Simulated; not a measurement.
## As$_{4}$: phonon calculation

As$_{4}$ (AsAsAsAs tetrahedron), computed with RHF/def2-SVP.

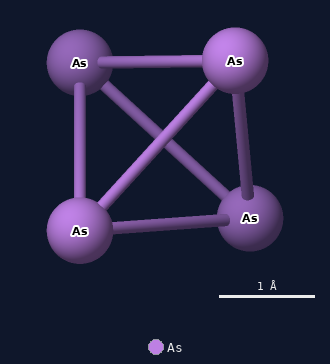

Fig. 1: The structure as given in the input (ball-and-stick view, seen at a tilt). Bond lengths as drawn: As–As 2.43 Å.

**The input**
```yaml
crystal:
  periodic: [false, false, false]
  atoms:
    - { symbol: As, position_ang: [1.391165, 0.036327, 0.519104] }
    - { symbol: As, position_ang: [-0.946179, 0.331498, 1.095891] }
    - { symbol: As, position_ang: [-0.145366, 0.991388, -1.09642] }
    - { symbol: As, position_ang: [-0.29961, -1.359203, -0.518564] }
basis:
  gaussian: { orbitals: def2-SVP }
hamiltonian:
  xc: hf
phonons: {}
```

Run on 1 thread of AMD EPYC (Zen 3), 192 GiB of memory available, shared host.

Launched with:
```bash
dft run input.yaml --threads 1 --pin off --max-ram 2048MiB --backend cpu --events-out ev --progress --plain --runs-dir out
```

**Output**
```
Engine: dft, x86_64-unknown-linux-gnu
Functional definition: HF
  exchange = exact_x
  correlation = 0
1318 factors; integrals over basis functions are off by at most 1.1e-4 eV
mean field evaluation 1: about -243154.0201 eV, gradient 9.7e0 eV
mean field evaluation 2: about -243154.0405 eV, gradient 9.8e0 eV
mean field evaluation 4: about -243154.5744 eV, gradient 1.7e0 eV
mean field evaluation 8: about -243154.6034 eV, gradient 3.8e-4 eV
mean field -243154.60344591 eV, -8935.7668605273 hartree, gradient 1.7e-5 eV, S^2 0.000000; 0 other end points of the search recorded, 0 dependent functions left out
the calculation of the forces begins
reference -243154.60344591 eV, -8935.7668605273 hartree; 66, 66 occupied and 62, 62 virtual orbitals, 1318 factors
these checks for a lower state are left out or cut short: stability, starts, cluster_reference, orbital_swaps, neighbouring_geometries, increment
1318 factors; integrals over basis functions are off by at most 1.1e-4 eV
mean field evaluation 16: about -243154.6034 eV, gradient 5.6e-5 eV
mean field -243154.60342092 eV, -8935.7668596090 hartree, gradient 1.2e-6 eV, S^2 0.000000; 0 other end points of the search recorded, 0 dependent functions left out
the calculation of the forces begins
reference -243154.60342092 eV, -8935.7668596090 hartree; 66, 66 occupied and 62, 62 virtual orbitals, 1318 factors
these checks for a lower state are left out or cut short: stability, starts, cluster_reference, orbital_swaps, neighbouring_geometries, increment
1318 factors; integrals over basis functions are off by at most 1.1e-4 eV
mean field -243154.60342085 eV, -8935.7668596063 hartree, gradient 1.2e-6 eV, S^2 0.000000; 0 other end points of the search recorded, 0 dependent functions left out
the calculation of the forces begins
reference -243154.60342085 eV, -8935.7668596063 hartree; 66, 66 occupied and 62, 62 virtual orbitals, 1318 factors
these checks for a lower state are left out or cut short: stability, starts, cluster_reference, orbital_swaps, neighbouring_geometries, increment
1318 factors; integrals over basis functions are off by at most 1.1e-4 eV
mean field evaluation 32: about -243154.6034 eV, gradient 1.5e-6 eV
mean field -243154.60340553 eV, -8935.7668590435 hartree, gradient 1.5e-6 eV, S^2 0.000000; 0 other end points of the search recorded, 0 dependent functions left out
the calculation of the forces begins
reference -243154.60340553 eV, -8935.7668590435 hartree; 66, 66 occupied and 62, 62 virtual orbitals, 1318 factors
these checks for a lower state are left out or cut short: stability, starts, cluster_reference, orbital_swaps, neighbouring_geometries, increment
1318 factors; integrals over basis functions are off by at most 1.1e-4 eV
mean field -243154.60340534 eV, -8935.7668590363 hartree, gradient 1.4e-6 eV, S^2 0.000000; 0 other end points of the search recorded, 0 dependent functions left out
the calculation of the forces begins
reference -243154.60340534 eV, -8935.7668590363 hartree; 66, 66 occupied and 62, 62 virtual orbitals, 1318 factors
these checks for a lower state are left out or cut short: stability, starts, cluster_reference, orbital_swaps, neighbouring_geometries, increment
1318 factors; integrals over basis functions are off by at most 1.1e-4 eV
mean field -243154.60340019 eV, -8935.7668588470 hartree, gradient 1.5e-6 eV, S^2 0.000000; 0 other end points of the search recorded, 0 dependent functions left out
the calculation of the forces begins
reference -243154.60340019 eV, -8935.7668588470 hartree; 66, 66 occupied and 62, 62 virtual orbitals, 1318 factors
these checks for a lower state are left out or cut short: stability, starts, cluster_reference, orbital_swaps, neighbouring_geometries, increment
1318 factors; integrals over basis functions are off by at most 1.1e-4 eV
mean field -243154.60340035 eV, -8935.7668588532 hartree, gradient 1.6e-6 eV, S^2 0.000000; 0 other end points of the search recorded, 0 dependent functions left out
the calculation of the forces begins
reference -243154.60340035 eV, -8935.7668588532 hartree; 66, 66 occupied and 62, 62 virtual orbitals, 1318 factors
these checks for a lower state are left out or cut short: stability, starts, cluster_reference, orbital_swaps, neighbouring_geometries, increment
1318 factors; integrals over basis functions are off by at most 1.1e-4 eV
mean field -243154.60341578 eV, -8935.7668594201 hartree, gradient 1.3e-6 eV, S^2 0.000000; 0 other end points of the search recorded, 0 dependent functions left out
the calculation of the forces begins
reference -243154.60341578 eV, -8935.7668594201 hartree; 66, 66 occupied and 62, 62 virtual orbitals, 1318 factors
these checks for a lower state are left out or cut short: stability, starts, cluster_reference, orbital_swaps, neighbouring_geometries, increment
1318 factors; integrals over basis functions are off by at most 1.1e-4 eV
mean field evaluation 64: about -243154.6034 eV, gradient 1.3e-6 eV
mean field -243154.60341570 eV, -8935.7668594172 hartree, gradient 1.3e-6 eV, S^2 0.000000; 0 other end points of the search recorded, 0 dependent functions left out
the calculation of the forces begins
reference -243154.60341570 eV, -8935.7668594172 hartree; 66, 66 occupied and 62, 62 virtual orbitals, 1318 factors
Total energy: -243154.60344591 eV, -8935.7668605273 hartree
Atom 0 at     1.391165     0.036327     0.519104 Å, force    -0.000001     0.000001     0.000003 eV/Å
Atom 1 at    -0.946179     0.331498     1.095891 Å, force     0.000003     0.000000     0.000003 eV/Å
Atom 2 at    -0.145366     0.991388    -1.096420 Å, force    -0.000001    -0.000004    -0.000002 eV/Å
Atom 3 at    -0.299610    -1.359203    -0.518564 Å, force    -0.000001     0.000002    -0.000004 eV/Å
Dipole moment:    -0.000000    -0.000000    -0.000000 e Å
Vibrations: 221.05 221.06 285.58 285.58 285.58 387.24 cm⁻¹, zero-point energy 0.104525 eV
```

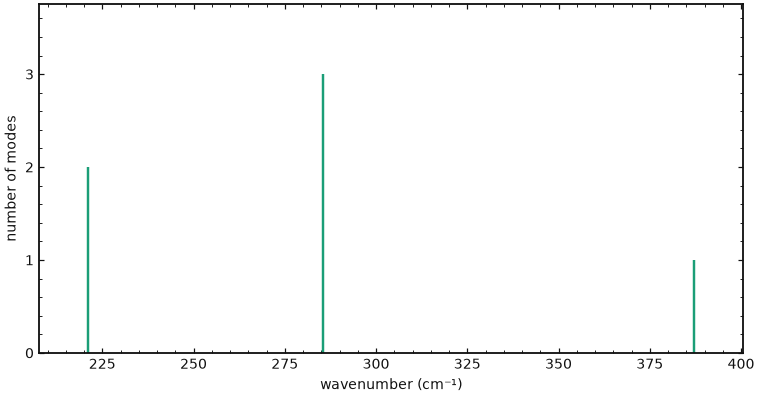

Fig. 2: Harmonic vibrational wavenumbers from the force constants; neighbouring modes closer than 3 cm⁻¹ are counted in one stick. 6 modes from 221 to 387 cm⁻¹, none imaginary.

**Key numbers**

| quantity | value |
| --- | --- |
| outcome | converged |
| total energy | −243154.6034 eV |
| mean-field energy | −243154.6034 eV |
| largest force (length of the vector) | under 0.001 eV/Å |
| wall time | 42 s |
| peak memory | 0.42 GiB |
